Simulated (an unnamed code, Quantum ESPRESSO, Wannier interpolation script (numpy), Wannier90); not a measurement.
## free-standing square V monolayer, spacing 2.68 A: anisotropy of the anomalous Hall effect

The moments of free-standing square V monolayer, spacing 2.68 A are set along different axes. Does the Hall vector follow them, and does its size change?

Method: PBE, plane waves, spinors with spin–orbit coupling; Wannier interpolation on the unnamed code's states.

## Step 1: Set-up

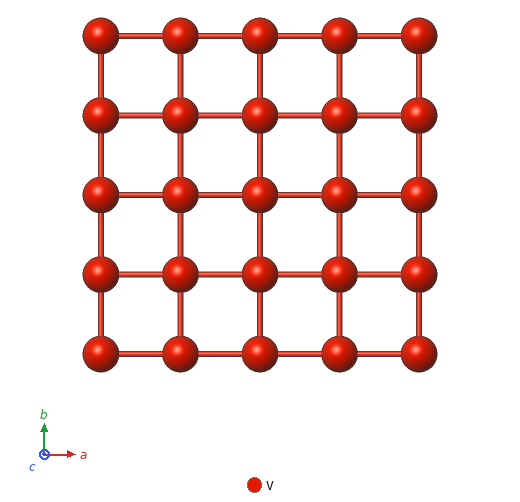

The cell as given, from above (vanadium red). 4×4×1 cells are drawn. Some periodic images of atoms are drawn too.

The cell holds 1 atom: 1 V. Its edges and angles: a = 2.680 Å, b = 2.680 Å, c = 14.000 Å, α = 90.0°, β = 90.0°, γ = 90.0°. model lattice. Vacuum lies along c.

 

## Step 2: SCF on spinors, the unnamed code

Without spin–orbit coupling the anomalous Hall conductivity of a collinear magnet vanishes, so the run uses two-component states. It also sets the energy scale for the windows of the Wannier step. With the coupling on, the direction of the moments lowers the symmetry and decides which components may be finite. A path through the zone is solved too, as a test for the model.

Starting order: parallel moments, majority spin along (0.00, 0.00, 1.00).

Input file input.yaml:

```yaml
crystal:
  lattice:
    - [2.68, 0.0, 0.0]
    - [0.0, 2.68, 0.0]
    - [0.0, 0.0, 14.0]
  atoms:
    - { symbol: V, position: [0.0, 0.0, 0.5], spin: 1.5, spin_axis: [0.0, 0.0, 1.0] }
kpoints:
  mp_grid: { grid: [8, 8, 1] }
  band_path:
    path: [[0.0, 0.0, 0.0], [0.0, 0.5, 0.0], [0.5, 0.5, 0.0], [0.0, 0.0, 0.0]]
    npoints: 15
scf:
  occupations: { method: fermi_dirac, width: 0.05 }
  n_extra_bands: 15
  max_iter: 120
hamiltonian:
  xc: pbe
  pseudopotentials: { kind: nc_fr }
magnetization:
  noncollinear: true
  spin_orbit: true
basis:
  ecutwfc: 910.0
output:
  write_bands: true
  eigenvalues: true
checkpoint:
  write: ck
```

The run is started by

```
$ dft run input.yaml --threads 2 --pin off --max-ram 6144MiB --backend cpu --events-out ev --progress --plain --runs-dir out
```

Numbers of over 12 decimals in the logs are rounded to 6 here.

Output:

```text
Warning: basis.ecutwfc = 910 eV is below the records' recommended 1142.878222 eV, and the density's cutoff is lower with it unless basis.ecutrho_ratio is high enough to keep the records' density cutoff: compare with a run at a higher cutoff
scf.n_extra_bands = 15 over 13 filled bands (N_el = 13.0): the run solves 28 bands
Engine: dft, aarch64-unknown-linux-gnu
Pseudopotentials: kind: nc_fr
[...]
k-point 0: bands = [... 9 lower, -4.6393, -3.7959, -2.6267, -1.3322, -1.0502, -0.5726, -0.5423, -0.1606, ... 11 higher]
  k-point 1: bands = [... 9 lower, -4.2506, -3.5912, -2.4857, -1.7630, -0.8611, -0.5287, -0.0523, -0.0336, ... 11 higher]
  k-point 2: bands = [... 9 lower, -3.1942, -2.9569, -2.4125, -2.0918, -0.4635, -0.4085, -0.3178, -0.1432, ... 11 higher]
  k-point 14: bands = [... 9 lower, -2.7092, -2.3221, -2.2987, -0.9817, 0.1726, 0.1917, 0.7840, 1.9862, ... 11 higher]
[key lines of the parts left out:]
SCF converged after 15 iterations
Magnetization: |M| = 3.1692 μB,  M = (-0.0000, +0.0000, +3.1692) μB
Free energy (F): -2005.570484 eV
Fermi energy:    -1.178917 eV
```

Run time: 39 s. Hardware: 2 threads of Arm Neoverse V2, shared host; peak memory 0.78 GiB.

Numbers from this step:

```yaml
fermi_energy: -1.179 eV
magnetization: 3.169 μB
```

The run ends ferromagnetic, in the typed pattern.

The cutoff lies under the one recommended for these potentials, to save time; total energies need not be converged at it.

## Step 3: The Wannier set

Hall sums need up to millions of k-points, far too many to solve directly. Wannier functions carry the Hamiltonian from a coarse mesh to any point. States in the frozen window are kept exactly on the mesh, and the wide outer window gives the s and p orbitals states to project on.

Trial orbitals: V 4s, V 4p and V 3d (18 spinor functions). The windows are counted from the Fermi energy of the run before: outer to 38.0 eV above it, frozen to 3.0 eV.

input.yaml, the sections that differ from step 2:

```yaml
kpoints:
  mp_grid: { grid: [8, 8, 1] }
checkpoint:
  read: ck
  post_process_only: true
output:
  wannier:
    kmesh: [5, 5, 1]
    projections:
      - { species: V, l: s, shell: 4 }
      - { species: V, l: p, shell: 4 }
      - { species: V, l: d, shell: 3 }
    seedname: w
    disentanglement:
      window: [-6.09, 36.82]
      frozen_window: [-6.09, 1.82]
      conv_tol: 1.0e-07
      mix: 1.0
    minimise: true
    conv_tol: 1.0e-05
    max_iter: 1500
    write_tb: true
    ahc: { kmesh: [20, 20, 1], sigma_tolerance_s_per_cm: 10.0 }
# crystal, scf, hamiltonian, magnetization, basis: as in step 2
```

Output:

```text
[...]
V: the file doesn't list 4p, so it is added from the neutral free atom
[...]
Crystal: 1 atoms, lattice volume = 100.554 Å³
Basis set: ecut = 910 eV, 6317 PW (Γ)
Bands: 28, of which v1, the nominal top of the filled ones, is band 13 counted from 1 (12 counted from 0)
Symmetry: 8 space group operations + 8 with time reversal
[...]
k-points: 15 of 64 (time reversal used)
[...]
Wannier search: line search 1 of at most 1500: gauge-dependent spread (as the search counts it) 10.4488202 Å², largest recent change 2.1e0 Å² and fall left 5.1e-2 Å² against conv_tol 1.0e-5 Å², 0 stops escaped
WARN: <dir> by an estimate from the overlaps, the levels of the selected subspace lie 0.025 eV from the frozen bands on average, midway between mesh points. Up to 0.02 eV counts as a good interpolation. More projections, another frozen window or a finer output.wannier.kmesh can bring them closer
[key lines of the parts left out:]
Magnetization: |M| = 3.1692 μB,  M = (-0.0000, +0.0000, +3.1692) μB
Free energy (F): -2005.570484 eV
Fermi energy:    -1.178917 eV
```

Wall time 3.9 min (2 threads); peak memory 1.9 GiB.

Numbers from this step:

* gauge-invariant spread: 16.29 Å²
* total spread: 20.49 Å²
* line searches of the spread: 81
* subspace iterations: 40
* mean miss of frozen states between mesh points: 0.02533 eV

## Step 4: Interpolation on dense meshes

The Berry curvature peaks sharply where spin–orbit coupling splits states near the Fermi energy, so the sum is repeated on finer meshes, and a temperature smooths the occupation step.

A script picks the subspace from the projections, lowers the spread by a short descent, and takes spin and orbital operators from the orthonormalised projections. Pairs of states closer than 0.02 eV are damped in the spin and orbital sums (the key broadening serves the optics alone). Meshes are rounded to multiples of the Wannier mesh, and the results are averaged over the point group, which imposes its zeros and equalities. The tops of the windows are set anew from the energies on the Wannier mesh. The cell holds 14.0 Å along the normal, vacuum included. Logs give S/cm of that cell; tables and results give the sheet's conductance, and components with a current or field along the normal have no meaning. The axis is that of the majority spin, which the programs print as a positive magnetization.

Input file berry.in:

```
seed = w
model = projections
fermi_energy = -1.17892
temperature = 200
threads = 2
electrons = 5
moments = 0.000 0.000 2.320
meshes = 60 60 1  130 130 1  195 195 1
reduce_mesh = true
outer_window = -6.09 36.62
frozen_window = -6.09 1.82
subspace_iterations = 15
spread_steps = 150
start = atomic
broadening = 0.1
plane = -0.5 -0.5 -0.0  1 0 0  0 1 0
plane_points = 61
node_window = 0.2
node_mesh = 14
tight_binding_limit = true
bands_file = bands.tsv
path = 0 0 0  0 0.5 0  0.5 0.5 0  0 0 0
check_window = 1.5
```

The run is started by

```
$ python berry.py berry.in
```

Output:

```text
Wannier interpolation of Berry-phase quantities

 bands 130, functions 18, k-points 25 (5 5 1), neighbours 6
 states in the outer window: 104 to 121; frozen: 8 to 13
 subspace: Omega_I = 16.1592 A^2 after 15 iterations; least singular value of the projections 7.80e-02; spread descent 74 steps; share on the trial orbitals 0.9542
 total spread 22.6381 A^2
   n      centre (A)                     spread (A^2)
   1    0.0000    0.0002    8.0754     1.6748
   2    0.0001    0.0002    5.9121     1.3573
   3    0.0000    0.0002    5.9245     1.6759
   4    0.0001    0.0002    8.0879     1.3573
   5   -0.0001    0.0000    7.0013     2.0445
   6   -0.0003    0.0000    6.9989     2.1380
[...]
sums are averaged over 16 operations of the point group (8 with time reversal)
 Fermi level of the model for 5 electrons at 200 K: -1.1767 eV (+2 meV from the typed one)

 bands on the path within 1.5 eV of the Fermi level: miss against the run's own, r.m.s. 28.2 meV, largest 194 meV (600 levels)
 model ready after 3 s

 anomalous Hall conductivity at the Fermi level (S/cm)
   mesh            T = 0: yz          zx          xy    |  T: yz          zx          xy       seconds   points summed
   60   60    1          0.0         0.0        -5.3  |         0.0         0.0        -5.1       1.0      3600
  130  130    1          0.0         0.0        -4.7  |         0.0         0.0        -5.1       0.6      2625
  195  195    1          0.0         0.0        -5.1  |         0.0         0.0        -5.1       1.2      5250
 mesh 60 60 1: spin Hall z:xy x:yz y:zx      -5.2      -0.2      -0.9; orbital     821.5     -28.5      75.7; Nernst   0.000   0.000   0.037
 mesh 130 130 1: spin Hall z:xy x:yz y:zx      -5.2      -0.2      -0.9; orbital     821.6     -28.5      74.6; Nernst   0.000   0.000   0.036
 mesh 195 195 1: spin Hall z:xy x:yz y:zx      -5.2      -0.2      -0.9; orbital     821.8     -28.5      74.8; Nernst   0.000   0.000   0.036
 without the off-diagonal position elements, mesh 130 130 1, at T:         0.0         0.0        -5.7
 largest part removed by the averaging on the shifted mesh 60 60 1 (noise of model and mesh): ahc 0, shc 0, ohc 3

 at the Fermi level, T = 200 K: states below 5.000, density of states 1.562 /eV a cell
 anomalous Nernst conductivity yz zx xy (A/(m K)):     0.000     0.000     0.036
 plasma energies xx yy zz (eV):    2.823    2.823    0.000
 spin moment of the model (muB):    0.000    0.000    3.149
 orbital moment about the atoms (muB):   0.0000   0.0000  -0.0337
 spin Hall conductivity ((hbar/e) S/cm); rows current, columns field
   x         0.0        0.0        0.0
             0.0        0.0       -0.2
             0.0        0.9        0.0
   y         0.0        0.0        0.2
             0.0        0.0        0.0
            -0.9        0.0        0.0
   z         0.0       -5.2        0.0
             5.2        0.0        0.0
             0.0        0.0        0.0
 orbital (atom-centred) Hall conductivity ((hbar/e) S/cm); rows current, columns field
   x         0.0        0.0        0.0
             0.0        0.0      -28.5
             0.0      -74.8        0.0
   y         0.0        0.0       28.5
             0.0        0.0        0.0
            74.8        0.0        0.0
   z         0.0      821.8        0.0
          -821.8        0.0        0.0
             0.0        0.0        0.0
[...]
curvature map on 61 x 61 points: largest |Omega| x y z (A^2)        0.0        0.0        1.3

 touching points of neighbouring bands within 0.2 eV: 4 found (0 s; the search isn't exhaustive)
    k (fractional)              lower band  E-EF (eV)  Chern number
  -0.0536   0.4434   0.0000        4      -0.032 line or unresolved
   0.4431  -0.0537   0.0000        4      -0.034 line or unresolved
  -0.1977  -0.4931   0.0000        4      -0.136 line or unresolved
  -0.4934  -0.1978   0.0000        4      -0.136 line or unresolved

 done after 7 s
```

The job ended after 7.6 s (2 threads; peak memory 0.24 GiB; 11 s of CPU time).

The model follows the run's bands within 1.5 eV of the Fermi energy to 28 meV r.m.s. and 194 meV at worst, inside the 50 and 400 meV that were set as limits.

On the meshes from coarse to fine the Hall conductance at 200 K reads -0.019, -0.019 and -0.019 e²/h. The value is small.

On the meshes from coarse to fine the spin Hall component z:xy at 200 K reads -0.019, -0.019 and -0.019 (hbar/e) e²/h. The value is small.

T = 200 K, mesh [195, 195, 1]. Table of anomalous Hall conductivity, xy by shift of the Fermi energy, zero at the neutral filling:

```csv
shift of the Fermi energy (eV),"anomalous Hall conductivity, xy (e²/h)"
-1.4,0.132
-1.2,0.400
-1.0,0.184
-0.8,0.066
-0.6,0.05
-0.4,0.115
-0.2,0.104
0.0,-0.0180
0.2,-0.149
0.4,-0.692
0.6,-0.526
0.8,-0.254
1.0,-0.001
1.2,-0.192
1.4,-0.496
```

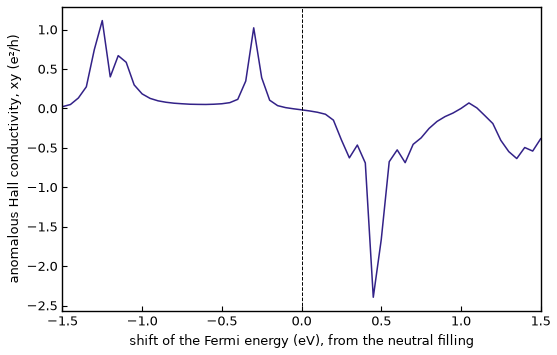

Anomalous Hall conductivity, xy, plotted against shift of the Fermi energy.

T = 200 K, mesh [195, 195, 1]. Spin Hall conductivity, z:xy against shift of the Fermi energy, zero at the neutral filling:

```csv
shift of the Fermi energy (eV),"spin Hall conductivity, z:xy ((hbar/e) e²/h)"
-1.50,-0.055
-1.25,-0.554
-1.00,-0.096
-0.75,-0.035
-0.50,-0.038
-0.25,-0.132
0.00,-0.0190
0.25,0.057
0.50,0.002
0.75,0.04
1.00,-0.008
1.25,-0.007
1.50,-0.081
```

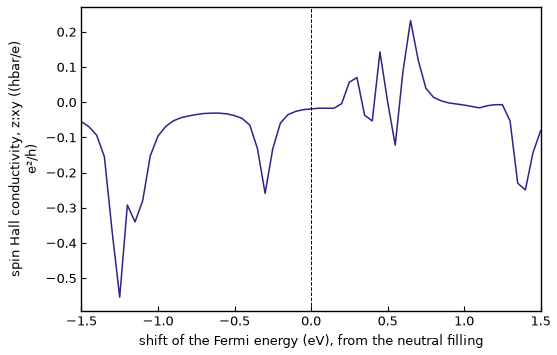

Spin Hall conductivity, z:xy against shift of the Fermi energy.

## Step 5: The state with spin–orbit coupling, the unnamed code

The moments are set along another axis, and the chain is run anew.

Starting order: parallel moments, majority spin along (1.00, 0.00, 0.00).

input.yaml, the sections that differ from step 3:

```yaml
crystal:
  lattice:
    - [2.68, 0.0, 0.0]
    - [0.0, 2.68, 0.0]
    - [0.0, 0.0, 14.0]
  atoms:
    - { symbol: V, position: [0.0, 0.0, 0.5], spin: 1.5, spin_axis: [1.0, 0.0, 0.0] }
kpoints:
  mp_grid: { grid: [8, 8, 1] }
  band_path:
    path: [[0.0, 0.0, 0.0], [0.0, 0.5, 0.0], [0.5, 0.5, 0.0], [0.0, 0.0, 0.0]]
    npoints: 15
output:
  write_bands: true
  eigenvalues: true
checkpoint:
  write: ck
# scf, hamiltonian, magnetization, basis: as in step 3
```

The run is started by

```
$ dft run input.yaml --threads 2 --pin off --max-ram 6144MiB --backend cpu --events-out ev --progress --plain --runs-dir out
```

Output:

```text
[...]
Crystal: 1 atoms, lattice volume = 100.554 Å³
Basis set: ecut = 910 eV, 6317 PW (Γ)
Bands: 28, of which v1, the nominal top of the filled ones, is band 13 counted from 1 (12 counted from 0)
Symmetry: 4 space group operations + 4 with time reversal
[...]
k-points: 25 of 64
Projection manifold: j_resolved (fully-relativistic pseudo-atomic orbitals)
[...]
k-point 0: bands = [... 9 lower, -4.6393, -3.7960, -2.6269, -1.3324, -1.0502, -0.5581, -0.5578, -0.1609, ... 11 higher]
  k-point 1: bands = [... 9 lower, -4.2506, -3.5913, -2.4860, -1.7631, -0.8612, -0.5289, -0.0524, -0.0340, ... 11 higher]
  k-point 2: bands = [... 9 lower, -3.1942, -2.9570, -2.4138, -2.0908, -0.4651, -0.4090, -0.3175, -0.1416, ... 11 higher]
  k-point 24: bands = [... 9 lower, -2.7092, -2.3114, -2.3107, -0.9806, 0.1816, 0.1822, 0.7837, 1.9863, ... 11 higher]
[key lines of the parts left out:]
SCF converged after 15 iterations
Magnetization: |M| = 3.1695 μB,  M = (+3.1695, +0.0000, -0.0000) μB
Free energy (F): -2005.570359 eV
Fermi energy:    -1.178083 eV
```

It took 55 s on 2 threads; peak memory 0.86 GiB.

This step gave:

| Property | Result |
| --- | --- |
| Fermi energy | -1.178 eV |
| magnetization | 3.170 μB |

The run ends ferromagnetic, in the typed pattern.

[end of part 1 of 2]

[Logs and program files are shortened in this print: banners, set-up blocks, solver, clock and traceback lines can be left out without a mark of their own.]

[Logs are printed without paths, hosts, clocks, repeated set-up lines and the standing remarks that a program may print on its own settings, such as how far it seeks lower states.]

[Hosts, paths, dates, database ids (printed as entryN), source tags and the programs' standing remarks are cut or masked in the printed files.]

[Where a cell is said to come from a database of computed structures, the database is the Materials Project.]

[Lattice constants of own cells that a recipe calls measured were typed without a cited source.]

[This study's Quantum ESPRESSO runs used version 7.5.]
